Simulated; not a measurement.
KPN$_{3}$: single-point calculation

System: KPN$_{3}$ (Pm-3m, 5 atoms in the cell).
Method: DFT PBE, scalar-relativistic, plane waves, PAW, spin-polarised.

The structure was made by swapping elements on the sites of another compound; it need not be a known phase. It belongs to a series of runs on one base structure; here: cubic perovskite type (Pm-3m, No. 221). Figures and captions count atoms from 1; the log counts them from 0 in places.

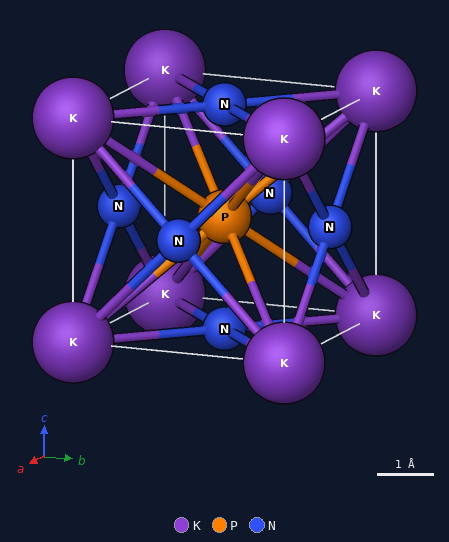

*The input geometry (ball-and-stick view of the cell of the calculation, seen slightly off an axis). An atom can appear more than once, as a periodic image.*

## The input
```yaml
crystal:
  lattice:
    - [4.1431826919, 0.0, 0.0]
    - [0.0, 4.1431826919, 0.0]
    - [0.0, 0.0, 4.1431826919]
  atoms:
    - { symbol: K, position: [0.0, 0.0, 0.0] }
    - { symbol: P, position: [0.5, 0.5, 0.5] }
    - { symbol: "N", position: [0.0, 0.5, 0.5], spin: 1.0 }
    - { symbol: "N", position: [0.5, 0.0, 0.5], spin: 1.0 }
    - { symbol: "N", position: [0.5, 0.5, 0.0], spin: 1.0 }
basis:
  ecutwfc: 420
kpoints:
  mp_grid: { grid: [4, 4, 4] }
hamiltonian:
  xc: pbe
scf:
  occupations: { method: gaussian, width: 0.1 }
  lower_state_search: "off"
output:
  forces: true
  stress: true
  eigenvalues: true
  populations: true
magnetization:
  spin_polarized: true
```

Launch command:
```bash
dft run input.yaml --threads 1 --pin off --max-ram 2560MiB --backend cpu --events-out ev --progress --plain --runs-dir out
```

## Output
```
Engine: dft, aarch64-unknown-linux-gnu
Pseudopotentials: kind: paw
Pseudopotential: K, paw, valence charge 9, recommended cutoff 420 eV (normal), K.paw
Pseudopotential: P, paw, valence charge 5, recommended cutoff 420 eV (normal), P.paw
Pseudopotential: N, paw, valence charge 5, recommended cutoff 420 eV (normal), N.paw
Functional definition: PBE
  parameter kappa = 0.804
  parameter beta = 0.06672455060314922
  exchange = pbe_x(kappa = kappa, mu = beta*pi^2/3)
  correlation = pbe_c(beta = beta)
Crystal: 5 atoms, lattice volume = 71.122 Å³
Basis set: ecut = 420 eV, 1357 PW (Γ), exchange–correlation on 60×60×60 points (8 copies of the dense FFT grid, shifted against one another)
Bands: 21, of which v1, the nominal top of the filled ones, is band 15 counted from 1 (14 counted from 0)
Symmetry: 48 space group operations
Space group: Pm-3m (ITA 221), of the structure as read, at distance tolerance 4.1e-5 Å
Magnetic group: BNS 221.92 (UNI 1594), of the structure as read, at distance tolerance 4.1e-5 Å
k-points: 10 of 64
Non-local potential: K, projectors of the file, l = 0: 3, l = 1: 2, l = 2: 2
Non-local potential: P, projectors of the file, l = 0: 2, l = 1: 2, l = 2: 2
Non-local potential: N, projectors of the file, l = 0: 2, l = 1: 2, l = 2: 1
PAW form: soft (Blöchl's): semilocal exchange-correlation on the pseudo side does not see the compensation charge
PAW one-centre angular grid: K, 110 points (default); XC on 64 Gauss nodes
PAW one-centre angular grid: P, 110 points (default); XC on 64 Gauss nodes
PAW one-centre angular grid: N, 110 points (default); XC on 64 Gauss nodes
Initial density: superposition of atomic densities (chi_scale 0.1, normalization cell, long waves kept (reshape's long-wave potential 0.00 eV rms))
Starting moments: Σ|m| = 3 μB on 3 of 5 sites
Initial wavefunctions: pseudopotential atomic-orbital guess
Functional: x = pbe(κ = 0.804, μ = 0.2195149727645171), c = pbe(β = 0.06672455060314922)
SCF iter   1: F=—  HF=-3440.547617 eV  |F-HF|=—  |Δ(HF+E_count)|=         —  Δρ=4.00e-2 (↑4.00e-2 ↓3.07e-2)  dr2=6.01e0  dr2_m=1.28e-1  M=2.683 μB ∫|m|=2.845 μB  β_m=0.30  ethr=3.10e-3  ⟨swp⟩=6.5  Hψ=2267  notcnv=0
preconditioner: auto → Resta (q_TF=auto, 2.349 Å⁻¹)  ε∞=4.3  [insulator: Δε(μ)=0.129 eV  Ē_g=12.576 eV  σ=0.100 eV  W_gap=0.56  n_scr=18 (ndim 8)  ℏωp=22.9 eV  f_vac=0.000  D(μ)=1.96/eV (n_scr^D=18)  ε∞_Penn≈4.3]
spin=Collinear: Resta preconditioning applied to the charge; magnetization (m = ρ↑ − ρ↓) channel mixes plain (no charge-response kernel on spin).
SCF iter   2: F=—  HF=-3439.274175 eV  |F-HF|=—  |Δ(HF+E_count)|=    1.27e0  Δρ=2.66e-2 (↑2.66e-2 ↓1.99e-2)  dr2=2.48e0  dr2_m=8.57e-2  M=2.841 μB ∫|m|=2.981 μB  β_m=1.00  ethr=3.10e-3  ⟨swp⟩=3.1  Hψ=889  notcnv=0  defer=28
SCF iter   3: F=—  HF=-3438.434840 eV  |F-HF|=—  |Δ(HF+E_count)|=   8.39e-1  Δρ=1.48e-2 (↑8.53e-3 ↓1.48e-2)  dr2=2.37e-1  dr2_m=5.32e-2  M=3.378 μB ∫|m|=3.392 μB  β_m=1.00  ethr=3.10e-3  ⟨swp⟩=3.4  Hψ=1044  notcnv=0  defer=28
SCF iter   4: F=—  HF=-3438.420101 eV  |F-HF|=—  |Δ(HF+E_count)|=   1.47e-2  Δρ=1.09e-2 (↑1.09e-2 ↓4.70e-3)  dr2=1.10e-1  dr2_m=2.62e-2  M=3.595 μB ∫|m|=3.627 μB  β_m=1.00  ethr=8.17e-4  ⟨swp⟩=3.2  Hψ=856  notcnv=0  defer=30
SCF iter   5: F=—  HF=-3438.425897 eV  |F-HF|=—  |Δ(HF+E_count)|=   5.80e-3  Δρ=5.12e-3 (↑5.12e-3 ↓5.08e-3)  dr2=3.73e-2  dr2_m=8.33e-3  M=3.767 μB ∫|m|=3.779 μB  β_m=1.00  ethr=3.80e-4  ⟨swp⟩=2.9  Hψ=778  notcnv=0  defer=29
SCF iter   6: F=—  HF=-3438.435439 eV  |F-HF|=—  |Δ(HF+E_count)|=   9.54e-3  Δρ=1.73e-3 (↑1.73e-3 ↓1.33e-3)  dr2=2.24e-3  dr2_m=9.71e-4  M=3.805 μB ∫|m|=3.820 μB  β_m=0.30  ethr=1.29e-4  ⟨swp⟩=2.5  Hψ=766  notcnv=0  defer=29
Mixer restart at iter 6: flushing history
spin-set hold released at iteration 6 (site moments contracting): the magnetisation degrees of freedom join the quasi-Newton model from the next iteration; the mixer history was flushed
SCF iter   7: F=—  HF=-3438.448486 eV  |F-HF|=—  |Δ(HF+E_count)|=   1.30e-2  Δρ=1.28e-3 (↑1.28e-3 ↓1.16e-3)  dr2=5.08e-4  dr2_m=7.81e-4  M=3.818 μB ∫|m|=3.832 μB  β_m=0.65  ethr=7.72e-6  ⟨swp⟩=2.8  Hψ=732  notcnv=0  defer=29
SCF iter   8: F=—  HF=-3438.462754 eV  |F-HF|=—  |Δ(HF+E_count)|=   1.43e-2  Δρ=5.60e-4 (↑5.60e-4 ↓1.41e-4)  dr2=1.85e-4  dr2_m=6.13e-5  M=3.833 μB ∫|m|=3.850 μB  β_m=0.65  ethr=1.75e-6  ⟨swp⟩=2.0  Hψ=701  notcnv=0  defer=29
SCF iter   9: F=—  HF=-3438.462757 eV  |F-HF|=—  |Δ(HF+E_count)|=   2.32e-6  Δρ=1.32e-4 (↑9.35e-5 ↓1.32e-4)  dr2=8.93e-6  dr2_m=7.47e-6  M=3.835 μB ∫|m|=3.852 μB  β_m=0.72  ethr=6.39e-7  ⟨swp⟩=2.5  Hψ=656  notcnv=0  defer=29
SCF iter  10: F=—  HF=-3438.462724 eV  |F-HF|=—  |Δ(HF+E_count)|=   3.30e-5  Δρ=4.31e-5 (↑4.25e-5 ↓4.31e-5)  dr2=8.04e-7  dr2_m=1.11e-6  M=3.834 μB ∫|m|=3.852 μB  β_m=0.86  ethr=3.08e-8  ⟨swp⟩=2.1  Hψ=664  notcnv=0  defer=29
SCF iter  11: F=-3438.462725 eV  HF=-3438.462725 eV  |F-HF|=1.16e-8  |Δ(HF+E_count)|=   1.01e-6  Δρ=4.09e-6 (↑2.69e-6 ↓4.09e-6)  dr2=1.53e-8  dr2_m=4.93e-9  M=3.834 μB ∫|m|=3.853 μB  ethr=3.45e-10  ⟨swp⟩=10.3  Hψ=2685  notcnv=0
SCF 1 converged in 11 iterations: F = -3438.462725 eV  dr2 = 1.53e-8
  greatest PAW one-centre occupation: 0.988 electrons in one spin orbital (limit 2), on the K atom at site 0 (counted from 0), in its partial waves of l = 0
```

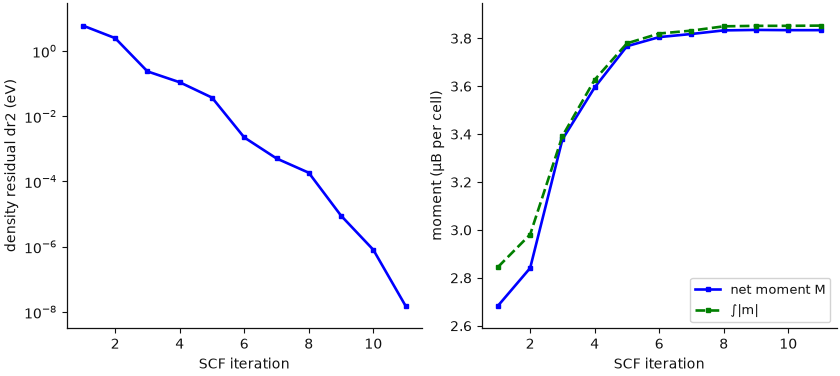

*Convergence of the self-consistent field: density residual dr2 and magnetic moment against the SCF iteration.*

The residual falls at every step. The net moment goes from 2.7 to 3.8 μB per cell.

```
SCF converged after 11 iterations
Magnetization: 3.8344 μB (16.4172 up, 12.5828 down)
Absolute magnetization: 3.8537 μB (∫|ρ↑−ρ↓|, with the PAW one-centre terms)
Spin contamination: 0.0259 ħ² per cell (⟨S²⟩ above its minimum at these occupations)
Per-site moments (μB) at R_I (Å): [(0.023804282224094905, 1.208489938069105), (0.005875314216468779, 0.8545314302043749), (1.0159489942706823, 0.8545314302043749), (1.0159489942706836, 0.8545314302043749), (1.015948994270682, 0.8545314302043749)]
Free energy (F): -3438.462725 eV
Harris-Foulkes:  -3438.462725 eV  (|F-HF|=1.16e-8)
Internal energy: -3438.457141 eV  (E = F + TS)
E sigma→0 (E₀):  -3438.459933 eV
Entropy (-TS):   -0.005583 eV (-1.117 meV/atom)
Fermi energy:    5.522573 eV
--- Per-component energies (eV) ---
  E_band       = -93.910009
  E_kinetic    = 692.246992
  E_local      = -1060.153084  (includes V_loc(G=0)·N_el)
  E_nonlocal   = 183.972686
  E_hartree    = 312.796492
  E_xc         = -369.955123
  E_vxc        = -445.516297  (∫ρ·V_xc dr)
  E_paw        = -1729.357969  (= ΣΔE_a)
  E_vpaw       = -90.054105  (= ΣTr[D̂ρ^β])
  E_aug_tail   = 0.000262  (compensation charges beyond the density's cutoff)
  E_ewald      = -1468.007397
  E_smearing   = -0.005583  (= −TS)
  E_closure    = -0.000000  (closes the sum)
  Σ components = -3438.462725   (vs F -3438.462725, Δ=0.00e0)
--- Forces (eV/Å), atoms counted from 1 ---
  atom   1  K     -0.00000000    -0.00000000     0.00000000
  atom   2  P      0.00000000     0.00000000     0.00000000
  atom   3  N      0.00000000     0.00000000    -0.00000000
  atom   4  N      0.00000000    -0.00000000     0.00000000
  atom   5  N      0.00000000    -0.00000000     0.00000000
  max |Σ_I F_I| component: 3.19e-29 eV/Å
--- Stress (GPa, compression-positive) ---
      -13.965394      -0.000000       0.000000
        0.000000     -13.965394       0.000000
        0.000000       0.000000     -13.965394
  P = ⅓ Tr σ = -13.9654 GPa (-139.654 kbar)
--- Band table (eV; the first three rows and the last of 20) ---
  k-point 0 ↑: bands = ["-22.5398", "-10.9001", "-7.4595", "-7.4595", "-6.0988", "-6.0988", "-6.0988", "-0.6717", "-0.6717", "-0.6717", "0.9519", "4.2923", "4.2923", "4.2923", "4.6619", "4.6619", "4.6619", "12.5048", "12.8280", "12.8280", "13.4780"]
  k-point 1 ↑: bands = ["-22.5334", "-10.6890", "-8.0124", "-7.4400", "-6.0708", "-6.0708", "-5.9300", "-1.5360", "-0.5916", "-0.5916", "2.4774", "4.0085", "4.0085", "4.0471", "4.4737", "4.4737", "4.8779", "12.5309", "13.3219", "13.5016", "13.6537"]
  k-point 2 ↑: bands = ["-22.5271", "-10.4044", "-8.5378", "-7.4202", "-6.0423", "-6.0423", "-5.9037", "-1.8298", "-0.5042", "-0.5042", "2.8754", "3.6928", "3.6928", "3.8219", "4.3424", "4.3424", "6.5815", "9.7773", "14.0948", "14.2164", "14.2164"]
  k-point 9 ↓: bands = ["-22.4910", "-6.8287", "-6.8287", "-6.8287", "-6.2830", "-6.1923", "-6.1923", "-6.1923", "3.9602", "3.9602", "3.9602", "4.5428", "4.5428", "7.6656", "7.6656", "7.6656", "8.7605", "8.7605", "8.7605", "11.3914", "15.0801"]
--- Löwdin populations: 5 sites ---
  site symbol       q [e]    m [muB]
     0      K      8.2094     0.0052
     1      P      3.7821    -0.0483
     2      N      5.5853     1.2981
     3      N      5.5853     1.2981
     4      N      5.5853     1.2981
  spilling = 0.008708 (of n_electrons = 29.000000)
```

## File populations.tsv
```
# site	symbol	l	j	q_up	q_dn
# orbitals = lowdin
# n_electrons = 29.000000
# spilling = 0.008708
0	K	0_3S	-	0.993270	0.992801
0	K	0_4S	-	0.118629	0.122166
0	K	1_3P	-	2.995406	2.987115
1	P	0_3S	-	0.732205	0.687596
1	P	1_3P	-	1.134673	1.227589
2	N	0_2S	-	0.895854	0.872620
2	N	1_2P	-	2.545869	1.270997
3	N	0_2S	-	0.895854	0.872620
3	N	1_2P	-	2.545869	1.270997
4	N	0_2S	-	0.895854	0.872620
4	N	1_2P	-	2.545869	1.270997
```

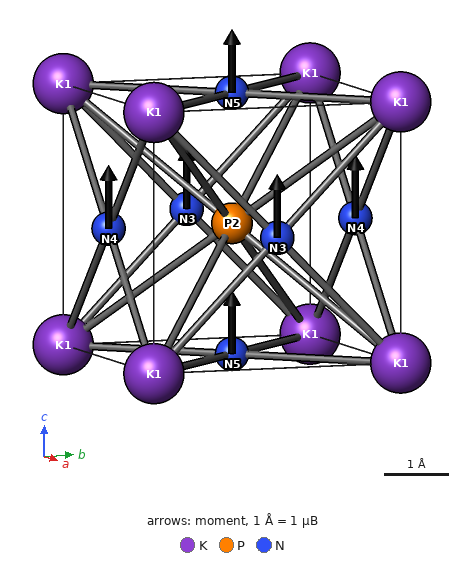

*Magnetic moments of the sites as black arrows (ball-and-stick view of the cell of the calculation, seen slightly off an axis; atoms are numbered from 1 in the order of the input); small moments hardly show. The run is collinear, so the axis drawn is arbitrary.*

Site moments: all 3 N atoms (1.02 μB). They are counted near the atoms and needn't add up to the moment of the cell.

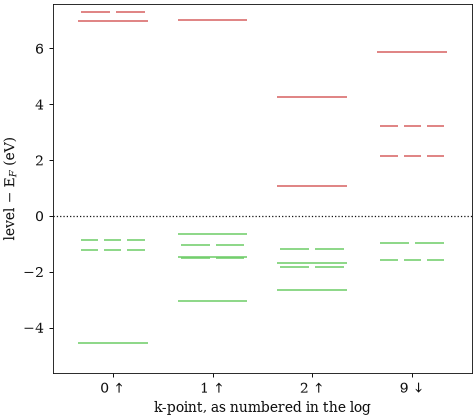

*Kohn–Sham levels near the Fermi level (dotted) at the few k-points that the log prints; levels within 0.02 eV of each other stand side by side.*

The system is metallic on the full mesh.

## Results in brief

| quantity | value |
| --- | --- |
| outcome | converged |
| space group (tolerance 0.01 Å) | Pm-3m (221) |
| electrons treated | 29 |
| free energy | −3438.4627 eV |
| Fermi energy | 5.523 eV |
| gap on the k-point mesh | none (metallic) |
| net moment of the cell | 3.83 μB |
| integrated absolute moment | 3.85 μB |
| pressure | −13.97 GPa |
| largest force (length of the vector) | under 0.001 eV/Å |
| hardware | 1 thread of Arm Neoverse V2, 24 GiB of memory available, shared host |
| wall time | 2.6 s |
| peak memory | 0.3 GiB |

## Remarks

The cell is under a tension of 14.0 GPa at this level, so it is not at its equilibrium volume.
